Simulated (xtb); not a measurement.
**BP2H5F2 (SMILES [BH3-][P+](F)(F)P) at GFN2-xTB**

What is the vertical electron affinity of BP2H5F2 at GFN2-xTB? 

The calculation is run with xtb 6.7.1.

6 further runs of the same task are left out: 6 set aside as unsound or not needed.

### 1 The molecule

The species is BP2H5F2 (10 atoms), meant as a singlet with charge 0. As SMILES, `[BH3-][P+](F)(F)P`. The shape is that of a GFN2-xTB optimisation. This is one conformer, not always the lowest.

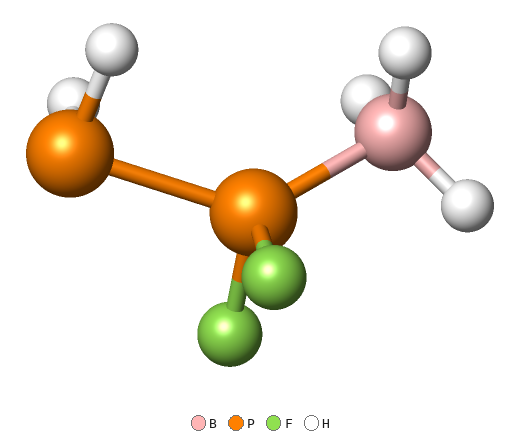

The structure, seen from a chosen angle (boron pink, phosphorus orange, fluorine green, hydrogen white).

### 2 Energy and forces at GFN2-xTB

Input file mol.xyz:

```xyz
10

B     -1.16819000    -0.96400000     0.33839000
P      0.35793000    -0.12787000    -0.48474000
F      1.59641000    -1.14323000    -0.65053000
F      0.17034000     0.07399000    -2.07242000
P      1.46512000     1.71009000    -0.01286000
H     -2.02029000    -0.14427000     0.25715000
H     -1.34207000    -1.93489000    -0.31381000
H     -0.81425000    -1.16342000     1.45191000
H      0.25018000     2.37808000     0.16017000
H      1.50481000     1.31552000     1.32673000
```

The run is started by

```
xtb mol.xyz --gfn 2 --grad --json | tee xtb.out
```

Log:

```text
* xtb version 6.7.1
[...]
          :  # basis functions                  37          :
[...]
          :  # electrons                        32          :
[...]
          :  Hamiltonian                  GFN2-xTB          :
[...]
          :  net charge                          0          :
          :  unpaired electrons                  0          :
[...]
   *** convergence criteria satisfied after 11 iterations ***
[...]
         ::                     SUMMARY                     ::
         :::::::::::::::::::::::::::::::::::::::::::::::::::::
         :: total energy             -18.374530436133 Eh    ::
         :: gradient norm              0.000742086251 Eh/a0 ::
         :: HOMO-LUMO gap              3.997545336166 eV    ::
         ::.................................................::
         :: SCC energy               -18.449372144223 Eh    ::
         :: -> isotropic ES            0.060907693917 Eh    ::
         :: -> anisotropic ES          0.005141484358 Eh    ::
         :: -> anisotropic XC          0.000844544071 Eh    ::
         :: -> dispersion             -0.007130720596 Eh    ::
         :: repulsion energy           0.074841708090 Eh    ::
         :: add. restraining           0.000000000000 Eh    ::
         :: total charge              -0.000000000000 e     ::
         :::::::::::::::::::::::::::::::::::::::::::::::::::::
[...]
        16        2.0000           -0.4054446             -11.0327 (HOMO)
        17                         -0.2585376              -7.0352 (LUMO)
[...]
     #   Z          covCN         q      C6AA      α(0)
     1   5 B        3.753     0.121    20.555     7.318
     2  15 P        3.410     0.426   142.683    21.457
     3   9 F        0.742    -0.189    11.125     3.939
     4   9 F        0.742    -0.189    11.130     3.940
     5  15 P        2.934     0.023   159.275    22.675
     6   1 H        0.934    -0.111     5.963     3.818
     7   1 H        0.935    -0.087     5.108     3.534
     8   1 H        0.934    -0.111     5.960     3.817
     9   1 H        0.977     0.058     2.213     2.325
    10   1 H        0.977     0.059     2.208     2.322
[...]
molecular dipole:
                 x           y           z       tot (Debye)
 q only:        0.462       1.129       0.517
   full:        0.444       1.146       0.559       3.431
molecular quadrupole (traceless):
[...]
          | TOTAL ENERGY              -18.374530436133 Eh   |
          | GRADIENT NORM               0.000742086251 Eh/α |
          | HOMO-LUMO GAP               3.997545336166 eV   |
           -------------------------------------------------
[...]
```

Standard error:

```text
normal termination of xtb
```

It took 0.029 s on 1 thread of Intel Xeon 6975P-C (Granite Rapids), shared host.

### 3 The doublet anion: the charge distribution at GFN2-xTB

Input file xcontrol:

```
$chrg -1
$spin 1
$end
```

Input file start.xyz:

```xyz
10
BF2H5P2
B     -1.16819    -0.96400     0.33839
P      0.35793    -0.12787    -0.48474
F      1.59641    -1.14323    -0.65053
F      0.17034     0.07399    -2.07242
P      1.46512     1.71009    -0.01286
H     -2.02029    -0.14427     0.25715
H     -1.34207    -1.93489    -0.31381
H     -0.81425    -1.16342     1.45191
H      0.25018     2.37808     0.16017
H      1.50481     1.31552     1.32673
```

The run is started by

```
xtb start.xyz --wbo --molden --lmo --input xcontrol > start.out 2> xtb.err
```

Log:

```text
* xtb version 6.7.1
[...]
          :  # basis functions                  37          :
[...]
          :  # electrons                        33          :
[...]
          :  Hamiltonian                  GFN2-xTB          :
[...]
          :  net charge                         -1          :
          :  unpaired electrons                  1          :
[...]
   *** convergence criteria satisfied after 13 iterations ***
[...]
         ::                     SUMMARY                     ::
         :::::::::::::::::::::::::::::::::::::::::::::::::::::
         :: total energy             -18.536803434893 Eh    ::
         :: gradient norm              0.106223441116 Eh/a0 ::
         :: HOMO-LUMO gap              0.340698641502 eV    ::
         ::.................................................::
         :: SCC energy               -18.611645142983 Eh    ::
         :: -> isotropic ES            0.140760305879 Eh    ::
         :: -> anisotropic ES          0.000695181482 Eh    ::
         :: -> anisotropic XC          0.003393574837 Eh    ::
         :: -> dispersion             -0.008391224184 Eh    ::
         :: repulsion energy           0.074841708090 Eh    ::
         :: add. restraining           0.000000000000 Eh    ::
         :: total charge              -1.000000000001 e     ::
         :::::::::::::::::::::::::::::::::::::::::::::::::::::
[...]
        17        0.9986           -0.0662138              -1.8018 (HOMO)
        18        0.0014           -0.0536933              -1.4611 (LUMO)
[...]
     #   Z          covCN         q      C6AA      α(0)
     1   5 B        3.753     0.172    19.748     7.173
     2  15 P        3.410     0.193   151.924    22.141
     3   9 F        0.742    -0.181    11.046     3.925
     4   9 F        0.742    -0.182    11.057     3.927
     5  15 P        2.934    -0.518   185.645    24.480
     6   1 H        0.934    -0.177     9.226     4.749
     7   1 H        0.935    -0.180     9.426     4.800
     8   1 H        0.934    -0.177     9.212     4.746
     9   1 H        0.977     0.025     2.646     2.542
    10   1 H        0.977     0.025     2.650     2.544
[...]
molecular dipole:
                 x           y           z       tot (Debye)
 q only:       -0.797      -0.395       0.486
   full:       -0.977      -0.544       0.549       3.167
molecular quadrupole (traceless):
[...]
          | TOTAL ENERGY              -18.536803434893 Eh   |
          | GRADIENT NORM               0.106223441116 Eh/α |
          | HOMO-LUMO GAP               0.340698641502 eV   |
           -------------------------------------------------
[...]
```

Standard error:

```text
normal termination of xtb
```

Run time: 0.033 s. Hardware: 1 thread of Intel Xeon 6975P-C (Granite Rapids), shared host.

Atomic charges (e):

```csv
atom,Mulliken
B1,+0.172
P2,+0.193
F3,-0.181
F4,-0.182
P5,-0.518
H6,-0.177
H7,-0.180
H8,-0.177
H9,+0.025
H10,+0.025
```

### 4 What came out

At GFN2-xTB:

| quantity | value |
| --- | --- |
| singlet BP2H5F2: total energy | -18.37453 Eh |
| singlet BP2H5F2: dipole moment | 3.43 D |
| singlet BP2H5F2: HOMO energy | -11.03 eV |
| singlet BP2H5F2: LUMO energy | -7.04 eV |
| singlet BP2H5F2: HOMO–LUMO gap | 4.00 eV |
| singlet BP2H5F2: dispersion energy | -18.72 kJ/mol |
| singlet BP2H5F2: largest force on an atom | 0.018 eV/Å |
| singlet BP2H5F2: mean polarisability (D4 model) | 75.1 bohr³ |
| doublet anion: total energy | -18.53680 Eh |
| doublet anion: HOMO energy (partly filled) | -1.80 eV |
| doublet anion: LUMO energy | -1.46 eV |
| doublet anion: dispersion energy | -22.03 kJ/mol |
| doublet anion: mean polarisability (D4 model) | 81.0 bohr³ |
| vertical electron affinity (to the doublet anion) | 4.416 eV |

What this shows: At fixed nuclei the extra electron is bound by 4.42 eV (102 kcal/mol). A minimal valence basis can't be trusted even for the sign of an electron affinity. No empirical shift is applied, and without it xTB methods put this difference several eV too high. Mulliken charges (singlet BP2H5F2) run from -0.19 on F4 to +0.43 on P2. Mulliken charges (doublet anion) run from -0.52 on P5 to +0.19 on P2.
